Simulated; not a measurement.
**C₅H₁₀O₂: geometry at several levels**

The task, for C₅H₁₀O₂: geometry at several levels.

Program: an electronic-structure code. Level of theory: the levels named in each step. These are calculated values, not measurements.

## Step 1: The system as given

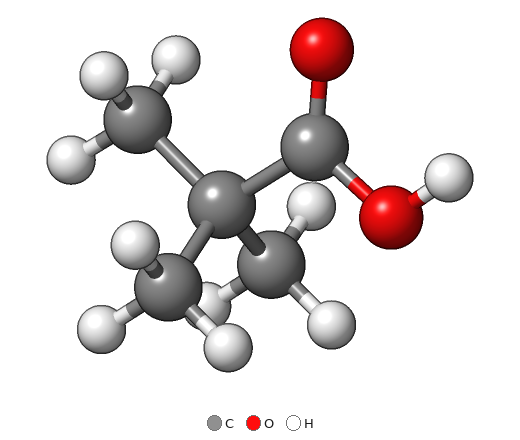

The starting structure, seen from a chosen angle (carbon grey, oxygen red, hydrogen white).

As a file:

```xyz
17

C    -1.2927    1.3610    0.2407
C    -0.6229   -0.0108    0.1885
C    -0.6264   -0.6580    1.5764
C    -1.3404   -0.9160   -0.8214
C     0.8210    0.1482   -0.2622
O     1.3591    1.1843   -0.5457
O     1.4696   -1.0247   -0.3195
H    -0.7719    2.0111    0.9361
H    -1.2714    1.8307   -0.7410
H    -2.3272    1.2577    0.5583
H    -0.1471   -1.6330    1.5441
H    -0.0940   -0.0308    2.2885
H    -1.6500   -0.7805    1.9224
H    -2.3792   -1.0440   -0.5262
H    -1.3158   -0.4723   -1.8145
H    -0.8641   -1.8921   -0.8637
H     2.3834   -0.8833   -0.6122
```

## Step 2: A rough first relaxation, PBE-D4/def2-SVP

File input.yaml:

```yaml
crystal:
  periodic: [false, false, false]
  atoms:
    - { symbol: C, position_ang: [-1.29268, 1.36095, 0.24067] }
    - { symbol: C, position_ang: [-0.62285, -0.01082, 0.18852] }
    - { symbol: C, position_ang: [-0.62638, -0.658, 1.57642] }
    - { symbol: C, position_ang: [-1.34041, -0.91603, -0.82135] }
    - { symbol: C, position_ang: [0.82098, 0.14815, -0.26223] }
    - { symbol: O, position_ang: [1.35906, 1.18429, -0.54569] }
    - { symbol: O, position_ang: [1.4696, -1.0247, -0.31946] }
    - { symbol: H, position_ang: [-0.77194, 2.01113, 0.93608] }
    - { symbol: H, position_ang: [-1.27136, 1.83065, -0.74103] }
    - { symbol: H, position_ang: [-2.32715, 1.2577, 0.55834] }
    - { symbol: H, position_ang: [-0.14707, -1.63298, 1.54414] }
    - { symbol: H, position_ang: [-0.09404, -0.03076, 2.28847] }
    - { symbol: H, position_ang: [-1.65003, -0.78053, 1.92236] }
    - { symbol: H, position_ang: [-2.37918, -1.04402, -0.52617] }
    - { symbol: H, position_ang: [-1.31585, -0.47228, -1.81449] }
    - { symbol: H, position_ang: [-0.86409, -1.89209, -0.8637] }
    - { symbol: H, position_ang: [2.38335, -0.88332, -0.61224] }
basis:
  gaussian: { orbitals: def2-SVP }
hamiltonian:
  xc: pbe
  dispersion: d4
relax:
  f_tol: 0.03
  max_steps: 200
```

Started as:

```
$ dft run input.yaml --threads 4 --pin off --max-ram 10240MiB --backend cpu --events-out ev --progress --plain --runs-dir out
```

Output, shortened:

```text
Warning: RAYON_NUM_THREADS=4 ignored (pool sized by the plan → 4); use --threads N
[...]
Functional definition: PBE
[...]
1656 factors; their error is unknown
[...]
mean field -9424.46577547 eV, -346.3427291163 hartree, gradient 6.6e-5 eV, S^2 0.000000; 0 other end points of the search recorded, 0 dependent functions left out
[...]
reference -9424.46581037 eV, -346.3427303986 hartree; 28, 28 occupied and 120, 120 virtual orbitals, 1656 factors
relax step   1: F+E_penalty+E_count = -9424.84927286 eV  Δ(F+E_penalty+E_count) = +0.000e0 eV  max|allowed force component| = 1.342e0 eV/Å  Δτ_max = 0.0000 Å  (29 SCF iters, accepted)
[...]
relax step   6: F+E_penalty+E_count = -9424.96238308 eV  Δ(F+E_penalty+E_count) = +1.204e-5 eV  max|allowed force component| = 1.206e-1 eV/Å  Δτ_max = 0.0083 Å  (32 SCF iters, rejected (line search))
[...]
relax step   7: F+E_penalty+E_count = -9424.96265244 eV  Δ(F+E_penalty+E_count) = -2.573e-4 eV  max|allowed force component| = 1.593e-2 eV/Å  Δτ_max = 0.0041 Å  (32 SCF iters, accepted)
1656 factors; their error is unknown
[...]
mean field -9424.58310549 eV, -346.3470409149 hartree, gradient 2.7e-5 eV, S^2 0.000000; 1 other end points of the search recorded, 0 dependent functions left out
[...]
reference -9424.58314098 eV, -346.3470422190 hartree; 28, 28 occupied and 120, 120 virtual orbitals, 1656 factors
Total energy: -9424.96268792 eV, -346.3609903121 hartree
Atom 0 at    -1.278526     1.369053     0.233781 Å, force    -0.002080     0.000073     0.003470 eV/Å
Atom 1 at    -0.619250    -0.015749     0.185831 Å, force     0.002134     0.005347    -0.004732 eV/Å
Atom 2 at    -0.631226    -0.668867     1.585206 Å, force    -0.003710    -0.001116    -0.000281 eV/Å
Atom 3 at    -1.350642    -0.927283    -0.823893 Å, force    -0.000919    -0.003548     0.001914 eV/Å
Atom 4 at     0.836365     0.148799    -0.268125 Å, force     0.003390     0.002285     0.015928 eV/Å
Atom 5 at     1.381436     1.198279    -0.553386 Å, force    -0.000359    -0.003570    -0.005215 eV/Å
Atom 6 at     1.492315    -1.042275    -0.323071 Å, force     0.005703     0.000396    -0.008150 eV/Å
Atom 7 at    -0.750154     2.039606     0.939290 Å, force    -0.001803    -0.000141    -0.002522 eV/Å
Atom 8 at    -1.260058     1.855993    -0.760641 Å, force     0.001024     0.000507     0.000918 eV/Å
Atom 9 at    -2.333827     1.275882     0.560515 Å, force    -0.000604     0.000502    -0.000281 eV/Å
Atom 10 at    -0.145358    -1.663556     1.569301 Å, force    -0.001056     0.001450    -0.001287 eV/Å
Atom 11 at    -0.103205    -0.036745     2.327979 Å, force    -0.000724    -0.000646    -0.002194 eV/Å
Atom 12 at    -1.677617    -0.796336     1.930686 Å, force     0.000911     0.000231     0.000425 eV/Å
Atom 13 at    -2.408574    -1.055802    -0.515799 Å, force     0.002610     0.000216    -0.000502 eV/Å
Atom 14 at    -1.344508    -0.485569    -1.841241 Å, force    -0.000340    -0.000879     0.003107 eV/Å
Atom 15 at    -0.878866    -1.927465    -0.877441 Å, force    -0.000120     0.000416    -0.000919 eV/Å
Atom 16 at     2.401656    -0.820622    -0.620352 Å, force    -0.004058    -0.001523     0.000320 eV/Å
Dipole moment:    -0.078991    -0.296685     0.057557 e Å
```

Wall time 29 s (4 threads of Intel Xeon at 2.50GHz (Skylake/Cascade Lake), shared host); peak memory 0.22 GiB.

The steps of the relaxation:

| step | energy from step 1 (eV) | largest force component (eV/Å) |
| --- | --- | --- |
| 1 | 0.0000 | 1.3420 |
| 2 | -0.0989 | 0.5703 |
| 3 | -0.1048 | 0.4568 |
| 4 | -0.1131 | 0.0465 |
| 5 | -0.1131 | 0.0874 |
| 6 | -0.1131 | 0.1206 |
| 7 | -0.1134 | 0.0159 |

Step 1 is the start. Step 6 was tried and not accepted.

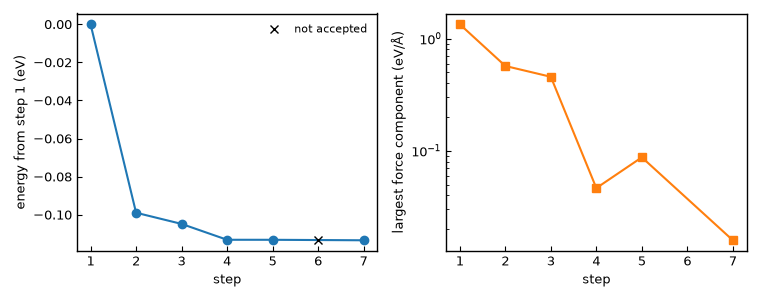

Energy and largest force along the relaxation.

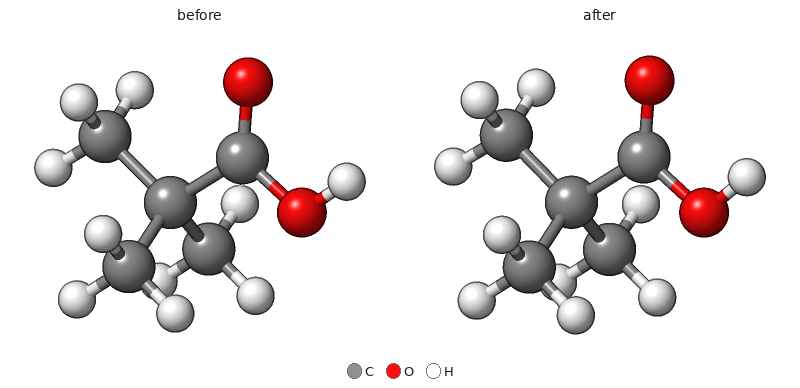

Before and after, at one scale.

Before: Bond lengths (14 of 16 bonds, heavy atoms first): C1–C2 1.527 Å, C2–C3 1.531 Å, C2–C4 1.534 Å, C2–C5 1.521 Å, C5–O6 1.201 Å, C5–O7 1.341 Å, C1–H8 1.085 Å, C1–H9 1.088 Å, C1–H10 1.087 Å, C3–H11 1.087 Å, C3–H12 1.088 Å, C3–H13 1.087 Å, C4–H14 1.087 Å, C4–H15 1.088 Å. Angles (14 of 28 angles, heavy atoms first): C1–C2–C3 110.3°, C1–C2–C4 110.3°, C1–C2–C5 109.4°, C3–C2–C4 110.2°, C3–C2–C5 108.4°, C4–C2–C5 108.1°, C2–C5–O6 125.8°, C2–C5–O7 112.4°, O6–C5–O7 121.8°, C2–C1–H8 110.5°, C2–C1–H9 110.4°, C2–C1–H10 110.0°, C2–C3–H11 110.6°, C2–C3–H12 110.4°.

After: Bond lengths (14 of 16 bonds, heavy atoms first): C1–C2 1.534 Å, C2–C3 1.544 Å, C2–C4 1.544 Å, C2–C5 1.534 Å, C5–O6 1.217 Å, C5–O7 1.361 Å, C1–H8 1.108 Å, C1–H9 1.107 Å, C1–H10 1.109 Å, C3–H11 1.107 Å, C3–H12 1.109 Å, C3–H13 1.109 Å, C4–H14 1.109 Å, C4–H15 1.109 Å. Angles (14 of 28 angles, heavy atoms first): C1–C2–C3 110.5°, C1–C2–C4 110.5°, C1–C2–C5 108.7°, C3–C2–C4 109.8°, C3–C2–C5 108.7°, C4–C2–C5 108.6°, C2–C5–O6 126.0°, C2–C5–O7 112.1°, O6–C5–O7 122.0°, C2–C1–H8 111.2°, C2–C1–H9 111.2°, C2–C1–H10 110.0°, C2–C3–H11 111.3°, C2–C3–H12 111.2°.

## Step 3: Relaxation, HF/STO-3G

File input.yaml:

```yaml
crystal:
  periodic: [false, false, false]
  atoms:
    - { symbol: C, position_ang: [-1.27852638, 1.36905263, 0.23378062] }
    - { symbol: C, position_ang: [-0.61925001, -0.01574862, 0.18583134] }
    - { symbol: C, position_ang: [-0.63122611, -0.66886749, 1.58520595] }
    - { symbol: C, position_ang: [-1.35064179, -0.92728329, -0.82389302] }
    - { symbol: C, position_ang: [0.8363647, 0.14879867, -0.2681255] }
    - { symbol: O, position_ang: [1.38143643, 1.1982788, -0.55338603] }
    - { symbol: O, position_ang: [1.49231482, -1.0422749, -0.32307093] }
    - { symbol: H, position_ang: [-0.7501535, 2.03960557, 0.93928996] }
    - { symbol: H, position_ang: [-1.26005837, 1.85599289, -0.76064102] }
    - { symbol: H, position_ang: [-2.3338275, 1.27588157, 0.56051504] }
    - { symbol: H, position_ang: [-0.1453576, -1.66355642, 1.56930107] }
    - { symbol: H, position_ang: [-0.10320519, -0.03674539, 2.32797946] }
    - { symbol: H, position_ang: [-1.67761707, -0.79633639, 1.9306856] }
    - { symbol: H, position_ang: [-2.40857363, -1.05580152, -0.51579875] }
    - { symbol: H, position_ang: [-1.34450813, -0.48556902, -1.8412412] }
    - { symbol: H, position_ang: [-0.87886638, -1.92746533, -0.87744068] }
    - { symbol: H, position_ang: [2.40165571, -0.82062174, -0.6203519] }
basis:
  gaussian: { orbitals: STO-3G }
hamiltonian:
  xc: hf
relax:
  f_tol: 0.004
  max_steps: 150
```

Started as:

```
$ dft run input.yaml --threads 4 --pin off --max-ram 10240MiB --backend cpu --events-out ev --progress --plain --runs-dir out
```

Output, shortened:

```text
Warning: RAYON_NUM_THREADS=4 ignored (pool sized by the plan → 4); use --threads N
[...]
Functional definition: HF
[...]
694 factors; integrals over basis functions are off by at most 1.5e-5 eV
[...]
mean field -9266.70202110 eV, -340.5450180791 hartree, gradient 8.1e-5 eV, S^2 0.000000; 0 other end points of the search recorded, 0 dependent functions left out
[...]
reference -9266.70202110 eV, -340.5450180791 hartree; 28, 28 occupied and 17, 17 virtual orbitals, 694 factors
relax step   1: F+E_penalty+E_count = -9266.70202110 eV  Δ(F+E_penalty+E_count) = +0.000e0 eV  max|allowed force component| = 1.453e0 eV/Å  Δτ_max = 0.0000 Å  (26 SCF iters, accepted)
[...]
relax step   7: F+E_penalty+E_count = -9266.85012566 eV  Δ(F+E_penalty+E_count) = -1.940e-5 eV  max|allowed force component| = 5.666e-3 eV/Å  Δτ_max = 0.0041 Å  (30 SCF iters, accepted)
[...]
Atom 7 at    -0.773521     2.030483     0.933896 Å, force    -0.000154    -0.000066    -0.000083 eV/Å
Atom 8 at    -1.272982     1.849501    -0.743316 Å, force    -0.000096    -0.000086     0.000096 eV/Å
Atom 9 at    -2.327928     1.290924     0.553860 Å, force    -0.000263    -0.000212     0.000146 eV/Å
Atom 10 at    -0.147077    -1.633467     1.570075 Å, force     0.000109     0.000041    -0.000016 eV/Å
Atom 11 at    -0.130277    -0.036438     2.316662 Å, force     0.000028     0.000005    -0.000176 eV/Å
Atom 12 at    -1.664117    -0.809502     1.928927 Å, force    -0.000021    -0.000085    -0.000026 eV/Å
Atom 13 at    -2.393042    -1.074055    -0.516319 Å, force    -0.000033    -0.000080    -0.000011 eV/Å
Atom 14 at    -1.362680    -0.482786    -1.816090 Å, force     0.000120    -0.000001     0.000081 eV/Å
Atom 15 at    -0.878240    -1.898412    -0.883600 Å, force    -0.000000    -0.000014    -0.000043 eV/Å
Atom 16 at     2.429611    -0.837694    -0.632494 Å, force     0.000766     0.000082    -0.000351 eV/Å
Dipole moment:    -0.103276    -0.146824     0.046848 e Å
```

Wall time 12 s (4 threads of Intel Xeon at 2.50GHz (Skylake/Cascade Lake), shared host); peak memory 0.12 GiB.

The steps of the relaxation:

| step | energy from step 1 (eV) | largest force component (eV/Å) |
| --- | --- | --- |
| 1 | 0.0000 | 1.4531 |
| 2 | -0.1434 | 0.5533 |
| 3 | -0.1471 | 0.1333 |
| 4 | -0.1479 | 0.0501 |
| 5 | -0.1480 | 0.0250 |
| 6 | -0.1481 | 0.0165 |
| 7 | -0.1481 | 0.0057 |
| 8 | -0.1481 | 0.0008 |

Step 1 is the start.

Before: Bond lengths (14 of 16 bonds, heavy atoms first): C1–C2 1.534 Å, C2–C3 1.544 Å, C2–C4 1.544 Å, C2–C5 1.534 Å, C5–O6 1.217 Å, C5–O7 1.361 Å, C1–H8 1.108 Å, C1–H9 1.107 Å, C1–H10 1.109 Å, C3–H11 1.107 Å, C3–H12 1.109 Å, C3–H13 1.109 Å, C4–H14 1.109 Å, C4–H15 1.109 Å. Angles (14 of 28 angles, heavy atoms first): C1–C2–C3 110.5°, C1–C2–C4 110.5°, C1–C2–C5 108.7°, C3–C2–C4 109.8°, C3–C2–C5 108.7°, C4–C2–C5 108.6°, C2–C5–O6 126.0°, C2–C5–O7 112.1°, O6–C5–O7 122.0°, C2–C1–H8 111.2°, C2–C1–H9 111.2°, C2–C1–H10 110.0°, C2–C3–H11 111.3°, C2–C3–H12 111.2°.

After: Bond lengths (14 of 16 bonds, heavy atoms first): C1–C2 1.548 Å, C2–C3 1.551 Å, C2–C4 1.551 Å, C2–C5 1.556 Å, C5–O6 1.216 Å, C5–O7 1.393 Å, C1–H8 1.085 Å, C1–H9 1.085 Å, C1–H10 1.086 Å, C3–H11 1.085 Å, C3–H12 1.086 Å, C3–H13 1.086 Å, C4–H14 1.086 Å, C4–H15 1.086 Å. Angles (14 of 28 angles, heavy atoms first): C1–C2–C3 110.4°, C1–C2–C4 110.4°, C1–C2–C5 108.7°, C3–C2–C4 109.9°, C3–C2–C5 108.7°, C4–C2–C5 108.7°, C2–C5–O6 126.8°, C2–C5–O7 111.9°, O6–C5–O7 121.3°, C2–C1–H8 110.6°, C2–C1–H9 110.6°, C2–C1–H10 110.1°, C2–C3–H11 110.5°, C2–C3–H12 110.7°.

[end of part 1 of 2]
